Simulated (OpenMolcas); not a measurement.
# Run report: AlBNH4F, single-point calculation

AlBNH4F, computed with HF/def2-SVPD, RHF (OpenMolcas 26.06).

A bond length was changed on purpose from its optimised value.

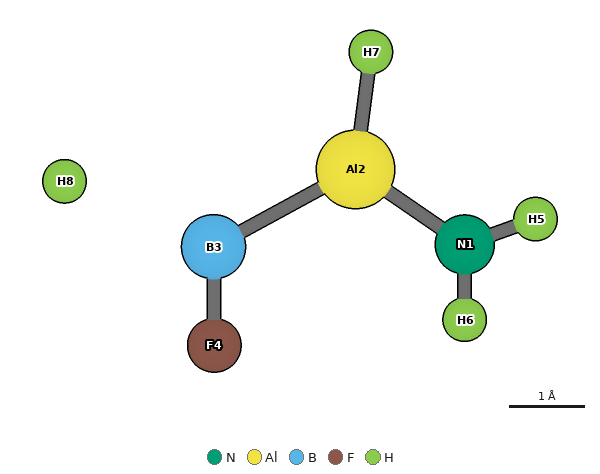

The structure (ball-and-stick view, seen on its broad side; atoms are numbered from 1 in the order of the input). Sticks mark near contacts.

**The input**
```
&GATEWAY
BasLib = $CurrDir
Coord = coord.xyz
Basis = def2-SVPD
Group = NoSym
RICD
&SEWARD
&SCF
PrOrbitals = 0
```

**File coord.xyz**
```
8

N     -1.778266     1.850165     0.095299
Al    -0.384966     0.859365     0.554199
B      0.080634    -0.826435    -0.728701
F     -0.721266    -1.080835    -1.758301
H     -2.108866     2.662265     0.591599
H     -2.357866     1.675665    -0.710501
H      0.406034     1.291665     1.863399
H      1.753200    -2.203800    -0.542400
```

Launched with:
```bash
export MOLCAS_MEM=1860
pymolcas step1.inp > step1.log
```

**Log**
```
--- Start Module: gateway ---

                                              &GATEWAY

                       available to each process: 1.9 GB of memory, 1 thread

 Basis Set     1 Label: N.DEF2-SVPD
 Basis set is read from library:.
 basistype.tbl is not found

 Basis Set     2 Label: AL.DEF2-SVPD
 Basis set is read from library:.
 basistype.tbl is not found

 Basis Set     3 Label: B.DEF2-SVPD
 Basis set is read from library:.
 basistype.tbl is not found

 Basis Set     4 Label: F.DEF2-SVPD
 Basis set is read from library:.
 basistype.tbl is not found

 Basis Set     5 Label: H.DEF2-SVPD
 Basis set is read from library:.
 basistype.tbl is not found

++    Symmetry information:
      ---------------------

                    Character Table for C1

                             E
                    a        1  x, y, xy, Rz, z, xz, Ry, yz, Rx, I
--

++    Basis set information:
      ----------------------

      Basis set label: N.DEF2-SVPD.........

      Electronic valence basis set:
      ------------------
      Associated Effective Charge   7.000000 au
      Associated Actual Charge      7.000000 au
      Nuclear Model: Point charge

      Shell  nPrim  nBasis  Cartesian Spherical Contaminant
         s       8       4        X
         p       4       2        X
         d       2       2                 X

      Basis set label: AL.DEF2-SVPD.........

      Electronic valence basis set:
      ------------------
      Associated Effective Charge  13.000000 au
      Associated Actual Charge     13.000000 au
      Nuclear Model: Point charge

      Shell  nPrim  nBasis  Cartesian Spherical Contaminant
         s      11       5        X
         p       7       3        X
         d       2       2                 X

      Basis set label: B.DEF2-SVPD.........

      Electronic valence basis set:
      ------------------
      Associated Effective Charge   5.000000 au
      Associated Actual Charge      5.000000 au
      Nuclear Model: Point charge

      Shell  nPrim  nBasis  Cartesian Spherical Contaminant
         s       8       4        X
         p       4       2        X
         d       2       2                 X

      Basis set label: F.DEF2-SVPD.........

      Electronic valence basis set:
      ------------------
      Associated Effective Charge   9.000000 au
      Associated Actual Charge      9.000000 au
      Nuclear Model: Point charge

      Shell  nPrim  nBasis  Cartesian Spherical Contaminant
         s       8       4        X
         p       5       3        X
         d       2       2                 X

      Basis set label: H.DEF2-SVPD.........

      Electronic valence basis set:
      ------------------
      Associated Effective Charge   1.000000 au
      Associated Actual Charge      1.000000 au
      Nuclear Model: Point charge

      Shell  nPrim  nBasis  Cartesian Spherical Contaminant
         s       4       2        X
         p       2       2        X
--

++    Molecular structure info:
      -------------------------

                    ************************************************
                    **** Cartesian Coordinates / bohr, angstrom ****
                    ************************************************

     Center  Label                x              y              z                     x              y              z
        1      N1              -3.360436       3.496305       0.180089             -1.778266       1.850165       0.095299
        2      AL2             -0.727480       1.623964       1.047284             -0.384966       0.859365       0.554199
        3      B3               0.152376      -1.561736      -1.377045              0.080634      -0.826435      -0.728701
        4      F4              -1.362995      -2.042482      -3.322707             -0.721266      -1.080835      -1.758301
        5      H5              -3.985179       5.030952       1.117960             -2.108866       2.662265       0.591599
        6      H6              -4.455721       3.166548      -1.342652             -2.357866       1.675665      -0.710501
        7      H7               0.767293       2.440893       3.521314              0.406034       1.291665       1.863399
        8      H8               3.313068      -4.164578      -1.024987              1.753200      -2.203800      -0.542400

                    ***************************************
                    *    InterNuclear Distances / bohr    *
                    ***************************************

               1 N1            2 AL2           3 B3            4 F4            5 H5            6 H6
    1 N1       0.000000
    2 AL2      3.345167        0.000000
    3 B3       6.352031        4.098806        0.000000
    4 F4       6.851096        5.739646        2.512582        0.000000
    5 H5       1.903956        4.714357        8.173613        8.753790        0.000000
    6 H6       1.904503        4.689471        6.602455        6.373348        3.122823        0.000000
    7 H7       5.414409        3.003755        6.355555        8.454549        5.922036        7.173884
    8 H8      10.231178        7.357144        4.109587        5.625689       11.933751       10.686459

               7 H7            8 H8
    7 H7       0.000000
    8 H8       8.413209        0.000000

                    *******************************************
                    *    InterNuclear Distances / angstrom    *
                    *******************************************

               1 N1            2 AL2           3 B3            4 F4            5 H5            6 H6
    1 N1       0.000000
    2 AL2      1.770186        0.000000
    3 B3       3.361350        2.168995        0.000000
    4 F4       3.625444        3.037290        1.329601        0.000000
    5 H5       1.007530        2.494730        4.325290        4.632306        0.000000
    6 H6       1.007819        2.481561        3.493869        3.372631        1.652527        0.000000
    7 H7       2.865182        1.589518        3.363215        4.473955        3.133806        3.796256
    8 H8       5.414106        3.893233        2.174700        2.976986        6.315069        5.655031

               7 H7            8 H8
    7 H7       0.000000
    8 H8       4.452078        0.000000

                    **************************************
                    *    Valence Bond Angles / degree    *
                    **************************************
                          Atom centers                 Phi
                      5 H5       1 N1       6 H6       110.16
--

            Nuclear Potential Energy            126.41714001 au

--- Stop Module: gateway /rc=_RC_ALL_IS_WELL_ ---

--- Start Module: seward ---

                                              &SEWARD

                       available to each process: 1.9 GB of memory, 1 thread

               SEWARD will generate:
                  Multipole Moment integrals up to order  2
                  Kinetic Energy integrals
                  Nuclear Attraction integrals (point charge)
                  One-Electron Hamiltonian integrals
                  Velocity integrals
                  Orbital angular momentum around ( -1.2702   0.5772  -0.6027 )
                  Velocity quadrupole around ( -1.2702   0.5772  -0.6027 )
                  RI decomposed two-electron repulsion integrals stored Cholesky style
                   - acCD auxiliary basis
                   - CD Threshold:   1.00E-04

                   Integrals are discarded if absolute value <: 1.00E-14
                   Integral cutoff threshold is set to       <: 1.00E-16

            Nuclear Potential Energy            126.41714001 au

      Basis set specifications :
      Symmetry species         a
      Basis functions          119

--- Stop Module: seward /rc=_RC_ALL_IS_WELL_ ---
--- Module seward spent 1 second ---

--- Start Module: scf ---

                                                &SCF

                       available to each process: 1.9 GB of memory, 1 thread

++    Input section:
      --------------

      Header of the integral files:

      Cartesian coordinates in angstrom:
      -----------------------------------------------------
      No.  Label        X            Y            Z
      -----------------------------------------------------
       1   N1        -1.77826600   1.85016500   0.09529900
       2   AL2       -0.38496600   0.85936500   0.55419900
       3   B3         0.08063400  -0.82643500  -0.72870100
       4   F4        -0.72126600  -1.08083500  -1.75830100
       5   H5        -2.10886600   2.66226500   0.59159900
       6   H6        -2.35786600   1.67566500  -0.71050100
       7   H7         0.40603400   1.29166500   1.86339900
       8   H8         1.75320000  -2.20380000  -0.54240000
      -----------------------------------------------------
      Nuclear repulsion energy =  126.41714001
--

++    Orbital specifications:
      -----------------------

      Symmetry species               1
                                     a
      Frozen orbitals                0
      Occupied orbitals             19
      Secondary orbitals           100
      Deleted orbitals               0
      Total number of orbitals     119
      Number of basis functions    119
--

      Molecular charge                           0.000

++    Optimization specifications:
      ----------------------------

      SCF Algorithm: LK-RI/DF
      LK screening threshold:                     4.50E-02
      Local-Exchange (LK) algorithm.
       - the density matrix is decomposed
      The actual AO density is used
      Number of density matrices in core                 5
      Maximum number of NDDO SCF iterations            400
      Maximum number of HF SCF iterations              400
      Threshold for SCF energy change             1.00E-09
      Threshold for density matrix                1.00E-04
      Threshold for Fock matrix                   1.50E-04
      Threshold for linear dependence             1.00E-09
      Threshold at which DIIS is turned on        1.50E-01
      Maximum depth in the DIIS procedure                5
      Maximum depth in the BFGS Hessian update          30
      Threshold at which QNR/C2DIIS is turned on  7.50E-02
      Threshold for Norm(delta) (QNR/C2DIIS)      1.00E-03
      All orbitals punched on: SCFORB
--

      Input vectors read from INPORB
      Orbital file label: *Guess orbitals

++ Convergence information
                                   SCF        iterations: Energy and convergence statistics

Iter     Tot. SCF        One-elec.       Two-elec.     Energy      Max Dij or  Max Fij      DNorm      TNorm      AccCon     Time
         Energy          Energy          Energy        Change      Delta Norm                                                in Sec.
   1  -422.060338142  -834.306137863   285.828659715   0.00E+00    3.89E-01*   1.69E-01*    7.66E+00   1.50E+02   None         0.
   2  -422.494237850  -836.160736357   287.249358500  -4.34E-01*   1.46E-01*   5.56E-02*    8.63E+00   1.51E+02   EDIIS        0.
   3  -422.538670022  -837.266680739   288.310870710  -4.44E-02*   4.12E-02*   2.86E-02*    8.87E+00   1.51E+02   c2DIIS       0.
   4  -422.552922627  -836.389651660   287.419589027  -1.43E-02*   1.88E-02*   5.24E-03*    8.96E+00   1.51E+02   QNRc2DIIS    0.
   5  -422.553720589  -836.623787598   287.652927003  -7.98E-04*   1.28E-02*   4.29E-03*    8.99E+00   1.51E+02   QNRc2DIIS    0.
   6  -422.553924483  -836.525986195   287.554921705  -2.04E-04*   2.26E-03*   6.13E-04*    9.02E+00   1.51E+02   QNRc2DIIS    0.
   7  -422.553933411  -836.514954995   287.543881577  -8.93E-06*   1.06E-03*   1.95E-04*    9.01E+00   1.51E+02   QNRc2DIIS    0.
   8  -422.553934798  -836.516612290   287.545537486  -1.39E-06*   2.32E-04    5.29E-05     9.01E+00   1.51E+02   QNRc2DIIS    0.
   9  -422.553934848  -836.517134033   287.546059179  -5.04E-08*   7.18E-05    2.50E-05     9.01E+00   1.51E+02   QNRc2DIIS    0.
  10  -422.553934857  -836.517050577   287.545975714  -8.79E-09*   1.98E-05    4.55E-06     9.01E+00   1.51E+02   QNRc2DIIS    0.
  11  -422.553934858  -836.517036609   287.545961745  -7.32E-10    1.13E-05    7.84E-07     9.01E+00   1.51E+02   QNRc2DIIS    0.

       Convergence after  11 Iterations
--

 *****************************************************************************************************************************
 *                                             SCF/KS-DFT Program, Final results                                             *
 *                                                       Final Results                                                       *
 *****************************************************************************************************************************

::    Total SCF energy                               -422.5539348577
      One-electron energy                            -836.5170366087
      Two-electron energy                             287.5459617445
      Nuclear repulsion energy                        126.4171400065
      Kinetic energy (interpolated)                   421.5075506208
      Virial theorem                                    1.0024824804
      Total spin, S(S+1)                                0.0000000000
      Total spin, S                                     0.0000000000
      Max non-diagonal density matrix element           0.0000071496
      Max non-diagonal Fock matrix element              0.0000025441

      No orbitals printed

++    Molecular charges:
      ------------------

      Mulliken charges per centre
      ---------------------------

                N1      AL2     B3      F4      H5      H6      H7      H8
      Total    7.0104 12.2528  4.9104  9.4730  1.0504  1.0214  1.2789  1.0027

      N-E     -0.0104  0.7472  0.0896 -0.4730 -0.0504 -0.0214 -0.2789 -0.0027

      Total electronic charge=   38.000000

      Total            charge=   -0.000000
--

++    Molecular properties:
      ---------------------

      Charge (e):
                      =   -0.0000
      Dipole Moment (debye):
      Origin of the operator (angstrom)=   -0.6722    0.3054   -0.3189
                   X= -2.4670E+00               Y=  2.7708E+00               Z=  4.0579E-01           Total=  3.7320E+00
      Quadrupole Moment (debye*angstrom):
      Origin of the operator (angstrom)=   -0.6722    0.3054   -0.3189
                  XX= -3.6681E+01              XY=  4.7779E+00              XZ= -1.6019E+00              YY= -3.7187E+01
                  YZ= -2.9423E+00              ZZ= -3.4666E+01
      In traceless form (debye*angstrom)
                  XX= -7.5459E-01              XY=  7.1668E+00              XZ= -2.4029E+00              YY= -1.5132E+00
                  YZ= -4.4135E+00              ZZ=  2.2678E+00
--

--- Stop Module: scf /rc=_RC_ALL_IS_WELL_ ---
--- Module scf spent 3 seconds ---

.##################.
.# Happy landing! #.
.##################.

    Timing: Wall=5.96 User=5.51 System=0.39
```

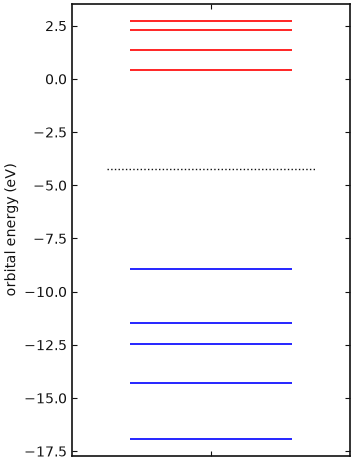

Orbital energies near the frontier; the dotted line parts filled from empty levels, and levels within 0.02 eV of each other stand side by side. Highest filled −8.96 eV, lowest empty 0.44 eV, 9.40 eV apart.

**Key numbers**

```csv
quantity,value
outcome,converged
total energy,−422.553935 hartree
basis functions,119
HOMO,−8.96 eV
LUMO,0.44 eV
dipole moment,3.73 debye
hardware,"1 thread of Intel Xeon @ 2.50GHz (Skylake/Cascade Lake), 176 GiB of memory available, shared host"
wall time,6.3 s
peak memory,0.093 GiB
```
